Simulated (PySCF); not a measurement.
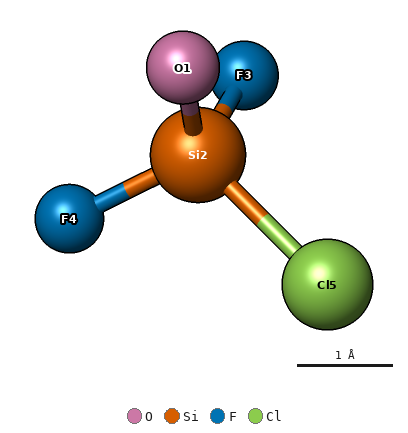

*The structure as given in the input (ball-and-stick view, seen at a tilt; atoms are numbered from 1 in the order of the input).*

Bond lengths as drawn: Cl–Si 2.01 Å, F–Si 1.57 Å and O–Si 1.64 Å.

## Run report: SiClOF₂, property calculation

The run: property calculation of SiClOF₂, multiplicity 2, SMILES [O][Si](F)(F)Cl. Method and program: wB97M-V/cc-pVDZ, UKS (PySCF 2.14.0).

The run did not end well. The geometry comes from this level: PBE0-D4/def2-TZVP.

## Input file (job.py)
```python
from pyscf import gto, dft

molecule = gto.Mole()
molecule.atom = '''
O   -0.173100   0.048700   1.622400
Si   0.071000  -0.092200   0.005600
F   -0.374600  -1.493300  -0.542700
F    1.581700   0.074400  -0.383900
Cl  -1.055100   1.388700  -0.742800
'''
molecule.spin = 1
molecule.max_memory = 40
molecule.charge = 0
molecule.basis = 'cc-pvdz'
molecule.verbose = 3
molecule.build()

myscf = dft.UKS(molecule)
myscf.xc = 'wb97m-v'
myscf.max_cycle = 60
myscf.direct_scf_tol = 1e-05
myscf.nlcgrids.level = 1
myscf.conv_tol = 1e-08
myscf.grids.level = 4
myscf.kernel()

e_final = myscf.e_tot
print('E(%s) = %.9f' % ('WB97M-V', e_final))
myscf.analyze()
quad = myscf.quad_moment()
```

Machine: 1 thread of Arm Neoverse V1, 24 GiB of memory available, shared host.

Launched with:
```bash
OMP_NUM_THREADS=1 python job.py
```

## The program's output
```
WARN: HOMO -0.415139890978311 >= LUMO -0.415139890978311

SCF not converged.
SCF energy = -1024.63195947767 after 60 cycles  <S^2> = 0.75265553  2S+1 = 2.0026538
E(WB97M-V) = -1024.631959478
**** MO energy ****
                             alpha | beta                alpha | beta
MO #1   energy= -101.916285213801  | -101.91574165981   occ= 1 | 1
MO #2   energy= -66.5781153326176  | -66.5782882239571  occ= 1 | 1
MO #3   energy= -24.9521361147245  | -24.9520360814672  occ= 1 | 1
MO #4   energy= -24.9519840277883  | -24.951886999212   occ= 1 | 1
MO #5   energy= -19.4460660181847  | -19.4233539904698  occ= 1 | 1
MO #6   energy= -9.68442908825962  | -9.68389491421216  occ= 1 | 1
MO #7   energy= -7.387040841609    | -7.38616233213336  occ= 1 | 1
MO #8   energy= -7.38142621323705  | -7.38010855485806  occ= 1 | 1
MO #9   energy= -7.38045821903974  | -7.38009739316471  occ= 1 | 1
MO #10  energy= -5.59548435876622  | -5.59570010419165  occ= 1 | 1
MO #11  energy= -3.91010819848171  | -3.91031547026844  occ= 1 | 1
MO #12  energy= -3.9100682184342   | -3.91027122997233  occ= 1 | 1
MO #13  energy= -3.90891700610148  | -3.9092777239197   occ= 1 | 1
MO #14  energy= -1.38109038194889  | -1.38064716001606  occ= 1 | 1
MO #15  energy= -1.35867181049282  | -1.35830541758036  occ= 1 | 1
MO #16  energy= -1.16863369372725  | -1.10355893161953  occ= 1 | 1
MO #17  energy= -0.994751976204948 | -0.990663459959139 occ= 1 | 1
MO #18  energy= -0.711826633582122 | -0.708554333961974 occ= 1 | 1
MO #19  energy= -0.641254256289536 | -0.640475657934759 occ= 1 | 1
MO #20  energy= -0.628630240030276 | -0.619828773105088 occ= 1 | 1
MO #21  energy= -0.618333027884622 | -0.611865651084415 occ= 1 | 1
MO #22  energy= -0.579784740295735 | -0.575563232271879 occ= 1 | 1
MO #23  energy= -0.577101848854363 | -0.560145358357675 occ= 1 | 1
MO #24  energy= -0.561185145472884 | -0.556897894513384 occ= 1 | 1
MO #25  energy= -0.54390531976598  | -0.509220580367153 occ= 1 | 1
MO #26  energy= -0.519870892652322 | -0.478415481154339 occ= 1 | 1
MO #27  energy= -0.49826654623404  | -0.469169235976589 occ= 1 | 1
MO #28  energy= -0.464969537294416 | -0.455894620409894 occ= 1 | 1
MO #29  energy= -0.464535371019607 | -0.123340301118819 occ= 1 | 0
MO #30  energy= 0.101392112353983  | 0.104824898260595  occ= 0 | 0
MO #31  energy= 0.157765662641261  | 0.160584139113347  occ= 0 | 0
MO #32  energy= 0.161424927243158  | 0.16591436278566   occ= 0 | 0
MO #33  energy= 0.17720548661254   | 0.195830722119611  occ= 0 | 0
MO #34  energy= 0.278390485302455  | 0.279402873520501  occ= 0 | 0
MO #35  energy= 0.36770301159265   | 0.367627272404983  occ= 0 | 0
MO #36  energy= 0.367973659023088  | 0.370761780567234  occ= 0 | 0
MO #37  energy= 0.377486409224755  | 0.381272559349128  occ= 0 | 0
MO #38  energy= 0.49124508272865   | 0.493410843756415  occ= 0 | 0
MO #39  energy= 0.493941106097741  | 0.497110744414961  occ= 0 | 0
MO #40  energy= 0.505678741976914  | 0.51259994058483   occ= 0 | 0
MO #41  energy= 0.644505198367904  | 0.650249604988658  occ= 0 | 0
MO #42  energy= 0.650653057448898  | 0.651499772361117  occ= 0 | 0
MO #43  energy= 0.719629442462881  | 0.72300512865613   occ= 0 | 0
MO #44  energy= 0.721527383533601  | 0.725822613894852  occ= 0 | 0
MO #45  energy= 0.772538597583621  | 0.776383826906528  occ= 0 | 0
MO #46  energy= 0.8337783467836    | 0.838444618571015  occ= 0 | 0
MO #47  energy= 0.855808698466096  | 0.857940302956364  occ= 0 | 0
MO #48  energy= 0.889391152592022  | 0.890974308476002  occ= 0 | 0
MO #49  energy= 0.953217343727702  | 0.958706470908675  occ= 0 | 0
MO #50  energy= 0.96040338601631   | 0.962375477015164  occ= 0 | 0
MO #51  energy= 1.06386685456503   | 1.10182990050125   occ= 0 | 0
MO #52  energy= 1.08615591041434   | 1.11240505334004   occ= 0 | 0
MO #53  energy= 1.10217406183329   | 1.13534735512696   occ= 0 | 0
MO #54  energy= 1.28754714516914   | 1.29059009906111   occ= 0 | 0
MO #55  energy= 1.30292064751246   | 1.30357116254953   occ= 0 | 0
MO #56  energy= 1.31808784027254   | 1.31849179171573   occ= 0 | 0
MO #57  energy= 1.33398866132868   | 1.33434795060514   occ= 0 | 0
MO #58  energy= 1.40188247766853   | 1.40606429753349   occ= 0 | 0
MO #59  energy= 1.43510688394446   | 1.43594296376039   occ= 0 | 0
MO #60  energy= 1.49975640946122   | 1.50261748538912   occ= 0 | 0
MO #61  energy= 1.81206263365238   | 1.84933495072424   occ= 0 | 0
MO #62  energy= 2.26349630488341   | 2.26629769800838   occ= 0 | 0
MO #63  energy= 2.3672147753123    | 2.37051903170565   occ= 0 | 0
MO #64  energy= 2.61641676396247   | 2.70126274365697   occ= 0 | 0
MO #65  energy= 2.62720061336269   | 2.70724967124253   occ= 0 | 0
MO #66  energy= 2.71094257624736   | 2.78120657650871   occ= 0 | 0
MO #67  energy= 2.75919627686665   | 2.78418878104266   occ= 0 | 0
MO #68  energy= 3.04683116045022   | 3.08733411630177   occ= 0 | 0
MO #69  energy= 3.61463328824622   | 3.61489469155245   occ= 0 | 0
MO #70  energy= 3.62934464400009   | 3.62967699416283   occ= 0 | 0
MO #71  energy= 3.64312392943326   | 3.64337994298433   occ= 0 | 0
MO #72  energy= 3.64315691400545   | 3.64358839885718   occ= 0 | 0
MO #73  energy= 3.65614110281218   | 3.65683601497414   occ= 0 | 0
MO #74  energy= 3.72452751622582   | 3.72522821363527   occ= 0 | 0
MO #75  energy= 3.75214253514035   | 3.75275245217527   occ= 0 | 0
MO #76  energy= 3.82759312991789   | 3.82825040215164   occ= 0 | 0
MO #77  energy= 3.95422653483286   | 3.95468270086722   occ= 0 | 0
MO #78  energy= 3.95963482903883   | 3.960051592301     occ= 0 | 0

To work with the spin densities directly, `use mulliken_meta_spin()` only printing them here.

 ** Mulliken spin pop alpha/beta on meta-lowdin orthogonal AOs **
 ** Mulliken Spin Density (per atom)  **
spin density of  0 O =      0.95895
spin density of  1 Si =     -0.01990
spin density of  2 F =      0.00314
spin density of  3 F =      0.00304
spin density of  4 Cl =      0.05476
 ** Mulliken pop alpha/beta on meta-lowdin orthogonal AOs **
 ** Mulliken atomic charges   ( Nelec_alpha | Nelec_beta ) **
charge of  0O =     -0.39244  (     4.67570      3.71675 )
charge of  1Si =      1.48559  (     6.24726      6.26715 )
charge of  2F =     -0.44003  (     4.72159      4.71844 )
charge of  3F =     -0.44092  (     4.72198      4.71894 )
charge of  4Cl =     -0.21220  (     8.63348      8.57872 )
Dipole moment(X, Y, Z, Debye): -0.18785,  0.27293, -0.31856
Traceless quadrupole moment (Debye*A):
```

## What the run reported

| quantity | value |
| --- | --- |
| outcome | not converged |
| total energy | −1024.631959 hartree |
| basis functions | 78 |
| ⟨S²⟩ | 0.753 |
| dipole moment | 0.46 D |
| wall time | 6.7 min |
| peak memory | 0.13 GiB |

The run did not converge. Its last values are not results.
